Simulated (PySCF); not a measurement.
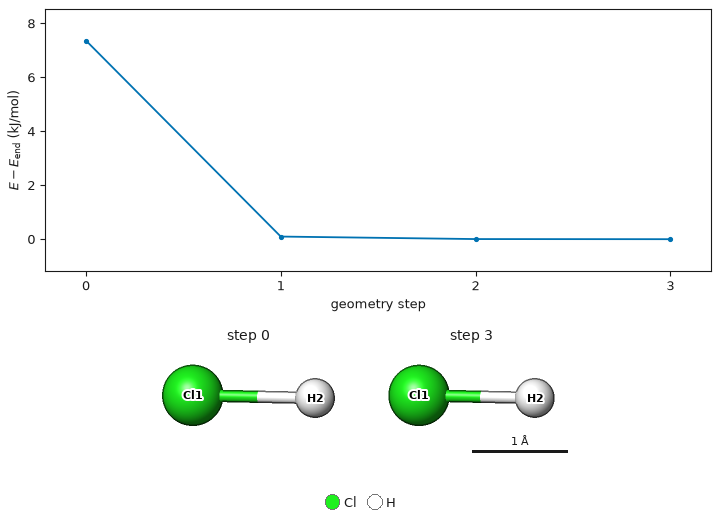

First and last geometry of a relaxation of HCl, with the history of the run. A ball-and-stick model, seen at a tilt.

The start comes from GFN2-xTB. Its atoms were then displaced at random by about 0.03 Å.

The calculation used PBE0-D3(BJ)/def2-SVP geometry optimisation, gas phase (PySCF 2.14.0, density-fitted response routines). 

Question: Read the history and describe the run.

Answer: It converged. The largest moves after the best rigid fit, 0.036 Å, are those of Cl1 and H2. Largest moves by element: Cl 0.036 Å, H 0.036 Å. Some distances before and after: Cl1–H2 1.358 → 1.285 Å. After 3 geometry steps the energy has fallen by 7.37 kJ/mol. The run took 0.45 s on 1 thread of AMD EPYC 9B45 (shared host).
